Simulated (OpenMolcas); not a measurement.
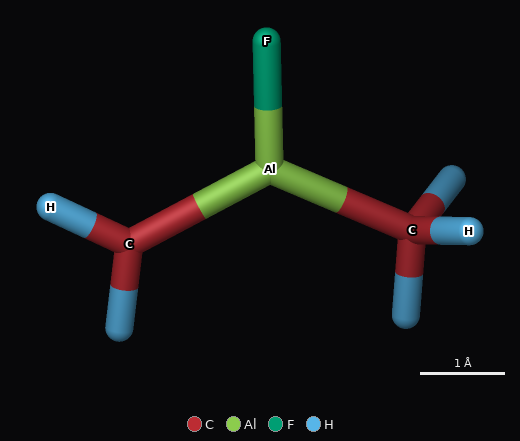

The structure (stick view, seen at a tilt). Sticks mark near contacts. Bond lengths as drawn: Al–C 1.92 to 1.94 Å, Al–F 1.66 Å and C–H 1.09 Å.

**Single-point calculation, with input and output: C₂H₅AlF (part 1 of 2)**

The run: single-point calculation of C₂H₅AlF, multiplicity 2, SMILES [CH2][Al]([CH3])[F]. Method and program: CASPT2/ANO-RCC-VDZ, DKH2, PCM solvent methanol (OpenMolcas 26.06).

The geometry comes from this level: PBE0-D4/def2-TZVP.

**Input file**
```
&GATEWAY
  BASISSET
  C.ANO-RCC-VDZ....
  C1 -0.686400 1.587500 -0.820000 angstrom
  C3 0.607100 -1.002300 1.029300 angstrom
  End of Basis
  BASISSET
  Al.ANO-RCC-VDZ....
  Al2 -0.112800 -0.228700 -0.596500 angstrom
  End of Basis
  BASISSET
  F.ANO-RCC-VDZ....
  F4 -0.253200 -1.209400 -1.924700 angstrom
  End of Basis
  BASISSET
  H.ANO-RCC-VDZ....
  H5 -1.086800 1.989200 -1.748800 angstrom
  H6 -0.649000 2.336800 -0.031000 angstrom
  H7 -0.009300 -1.839800 1.370600 angstrom
  H8 1.611200 -1.403400 0.860100 angstrom
  H9 0.667900 -0.276300 1.843700 angstrom
  End of Basis
  RF-INPUT
  PCM-Model
  Solvent=methanol
  End of RF-Input

&SEWARD
  RELATIVISTIC=R02E00

&RASSCF
  FILEORB=$CurrDir/step2.RasOrb
  SPIN=2
  NACTEL=5 0 0
  INACTIVE=17
  RAS2=5
  ORBLISTING=Nothing

&CASPT2
  IMAGINARY=0.2
  RFPERT
```

Machine: 1 thread of Intel Xeon @ 2.90GHz (Ice Lake), 64 GiB of memory available, shared host.

Launch command:
```bash
export MOLCAS_MEM=1860
pymolcas step8.input > step8.log
```

**Output**
```
--- Start Module: gateway ---

                                              &GATEWAY

                       available to each process: 1.9 GB of memory, 1 thread

++    Symmetry information:
      ---------------------

                    Character Table for C1

                             E
                    a        1  x, y, xy, Rz, z, xz, Ry, yz, Rx, I
--

++    Basis set information:
      ----------------------

      Basis set label: C.ANO-RCC...3S2P.

      Electronic valence basis set:
      ------------------
      Associated Effective Charge   6.000000 au
      Associated Actual Charge      6.000000 au
      Nuclear Model: Point charge

      Shell  nPrim  nBasis  Cartesian Spherical Contaminant
         s      14       3        X
         p       9       2        X

      Basis set label: AL.ANO-RCC...4S3P.

      Electronic valence basis set:
      ------------------
      Associated Effective Charge  13.000000 au
      Associated Actual Charge     13.000000 au
      Nuclear Model: Point charge

      Shell  nPrim  nBasis  Cartesian Spherical Contaminant
         s      17       4        X
         p      12       3        X

      Basis set label: F.ANO-RCC...3S2P.

      Electronic valence basis set:
      ------------------
      Associated Effective Charge   9.000000 au
      Associated Actual Charge      9.000000 au
      Nuclear Model: Point charge

      Shell  nPrim  nBasis  Cartesian Spherical Contaminant
         s      14       3        X
         p       9       2        X

      Basis set label: H.ANO-RCC...2S.

      Electronic valence basis set:
      ------------------
      Associated Effective Charge   1.000000 au
      Associated Actual Charge      1.000000 au
      Nuclear Model: Point charge

      Shell  nPrim  nBasis  Cartesian Spherical Contaminant
         s       8       2        X
--

++    Molecular structure info:
      -------------------------

                    ************************************************
                    **** Cartesian Coordinates / bohr, angstrom ****
                    ************************************************

     Center  Label                x              y              z                     x              y              z
        1      C1              -1.297108       2.999940      -1.549575             -0.686400       1.587500      -0.820000
        2      C3               1.147253      -1.894072       1.945095              0.607100      -1.002300       1.029300
        3      AL2             -0.213161      -0.432180      -1.127222             -0.112800      -0.228700      -0.596500
        4      F4              -0.478479      -2.285435      -3.637156             -0.253200      -1.209400      -1.924700
        5      H5              -2.053754       3.759043      -3.304753             -1.086800       1.989200      -1.748800
        6      H6              -1.226432       4.415912      -0.058582             -0.649000       2.336800      -0.031000
        7      H7              -0.017574      -3.476718       2.590059             -0.009300      -1.839800       1.370600
        8      H8               3.044727      -2.652042       1.625353              1.611200      -1.403400       0.860100
        9      H9               1.262148      -0.522131       3.484088              0.667900      -0.276300       1.843700

                    ***************************************
                    *    InterNuclear Distances / bohr    *
                    ***************************************

               1 C1            2 C3            3 AL2           4 F4            5 H5            6 H6
    1 C1       0.000000
    2 C3       6.491455        0.000000
    3 AL2      3.623917        3.664285        0.000000
    4 F4       5.741370        5.827323        3.131248        0.000000
    5 H5       2.056550        8.352549        5.069101        6.255214        0.000000
    6 H6       2.057434        7.033136        5.066824        7.633720        3.413732        0.000000
    7 H7       7.792360        2.068228        4.808912        6.356869        9.552543        8.412505
    8 H8       7.802346        2.068129        4.808148        6.343609        9.560464        8.428191
    9 H9       6.655265        2.064927        4.842397        7.539969        8.684010        6.567177

               7 H7            8 H8            9 H9
    7 H7       0.000000
    8 H8       3.314881        0.000000
    9 H9       3.341641        3.342005        0.000000

                    *******************************************
                    *    InterNuclear Distances / angstrom    *
                    *******************************************

               1 C1            2 C3            3 AL2           4 F4            5 H5            6 H6
    1 C1       0.000000
    2 C3       3.435130        0.000000
    3 AL2      1.917694        1.939056        0.000000
    4 F4       3.038202        3.083687        1.656985        0.000000
    5 H5       1.088280        4.419978        2.682453        3.310117        0.000000
    6 H6       1.088747        3.721775        2.681248        4.039591        1.806469        0.000000
    7 H7       4.123540        1.094459        2.544767        3.363910        5.054988        4.451706
    8 H8       4.128824        1.094407        2.544362        3.356894        5.059180        4.460007
    9 H9       3.521814        1.092712        2.562486        3.989980        4.595380        3.475200

               7 H7            8 H8            9 H9
    7 H7       0.000000
    8 H8       1.754159        0.000000
    9 H9       1.768320        1.768513        0.000000

                    **************************************
                    *    Valence Bond Angles / degree    *
                    **************************************
                          Atom centers                 Phi
                      5 H5       1 C1       6 H6       112.15
                      7 H7       2 C3       8 H8       106.53
                      7 H7       2 C3       9 H9       107.90
                      8 H8       2 C3       9 H9       107.92
--

            Nuclear Potential Energy            144.72220729 au

--- Stop Module: gateway /rc=_RC_ALL_IS_WELL_ ---

--- Start Module: seward ---

                                              &SEWARD

                       available to each process: 1.9 GB of memory, 1 thread

               SEWARD will generate:
                  Multipole Moment integrals up to order  2
                  Kinetic Energy integrals
                  Nuclear Attraction integrals (point charge)
                  One-Electron Hamiltonian integrals
                  Velocity integrals
                  Relativistic Douglas-Kroll-Hess integrals:
                    - Parametrization         : EXP
                    - DKH order of Hamiltonian: 2
                    - DKH order of Properties : 0
                         - multipole moment operators
                         - electric potential operators
                         - contact operators
                  Reaction Field integrals (PCM)
                  Orbital angular momentum around ( -0.2083  -0.5369  -1.2050 )
                  Velocity quadrupole around ( -0.2083  -0.5369  -1.2050 )
                  Atomic mean-field integrals
                  Two-Electron Repulsion integrals

                   Integrals are discarded if absolute value <: 1.00E-14
                   Integral cutoff threshold is set to       <: 1.00E-16

            Nuclear Potential Energy            144.72220729 au

      Basis set specifications :
      Symmetry species         a
      Basis functions           50

--- Stop Module: seward /rc=_RC_ALL_IS_WELL_ ---
--- Module seward spent 2 seconds ---

--- Start Module: rasscf ---

                                              &RASSCF

                       available to each process: 1.9 GB of memory, 1 thread

      Header of the ONEINT file:
      --------------------------

      OrdInt status: non-squared

      Cartesian coordinates in angstrom:
      -----------------------------------------------------
      No.  Label        X            Y            Z
      -----------------------------------------------------
       1   C1        -0.68640000   1.58750000  -0.82000000
       2   C3         0.60710000  -1.00230000   1.02930000
       3   AL2       -0.11280000  -0.22870000  -0.59650000
       4   F4        -0.25320000  -1.20940000  -1.92470000
       5   H5        -1.08680000   1.98920000  -1.74880000
       6   H6        -0.64900000   2.33680000  -0.03100000
       7   H7        -0.00930000  -1.83980000   1.37060000
       8   H8         1.61120000  -1.40340000   0.86010000
       9   H9         0.66790000  -0.27630000   1.84370000
      -----------------------------------------------------
      Nuclear repulsion energy =  144.72220729

++    Wave function specifications:
      -----------------------------

      Number of closed shell electrons          34
      Number of electrons in active shells       5
      Max number of holes in RAS1 space          0
      Max nr of electrons in RAS3 space          0
      Number of inactive orbitals               17
      Number of active orbitals                  5
      Number of secondary orbitals              28
      Spin quantum number                      0.5
      State symmetry                             1
--

++    Orbital specifications:
      -----------------------

      Symmetry species                           1
                                                 a
      Frozen orbitals                            0
      Inactive orbitals                         17
      Active orbitals                            5
      RAS1 orbitals                              0
      RAS2 orbitals                              5
      RAS3 orbitals                              0
      Secondary orbitals                        28
      Deleted orbitals                           0
      Number of basis functions                 50
--

++    CI expansion specifications:
      ----------------------------

      Number of CSFs                            75
      Number of determinants                   100
      Number of root(s) required                 1
      Root chosen for geometry opt.              1
      CI root used                               1

      highest root included in the CI            1
      max. size of the explicit Hamiltonian     75
--

++    Optimization specifications:
      ----------------------------

      RASSCF algorithm: Conventional
      Maximum number of macro iterations       200
      Maximum number of SX iterations          100
      Threshold for RASSCF energy            1.000E-08
      Threshold for max MO rotation          1.000E-01
      Threshold for max BLB element          1.000E-04
      Level shift parameter                  5.000E-01
      Make Quasi-Newton update

      Polarizable Continuum Model (PCM) activated
      Solvent: methanol
      Version: Dielectric
      Average area for surface element on the cavity boundary: 0.4000 angstrom^2
      Minimum radius for added spheres: 0.2000 angstrom
      Calculation type: equilibrium

      Reaction field from state:            1
--

      The MO-coefficients are taken from the file:
      step2.RasOrb
      Title: RASSCF average (pseudo-natural) orbitals

      Total molecular charge    0.00

      ************************************************************************************************************************
      *                                            Wave function control section                                             *
      ************************************************************************************************************************

                                         RASSCF iterations: Energy and convergence statistics
                                         ----------------------------------------------------
```

Cost: the OpenMolcas run behind this (9 atoms in its input) took 14 s of wall time on one thread of Intel Xeon Platinum 8375C (Ice Lake). The machine was shared with other jobs, which can slow a run.
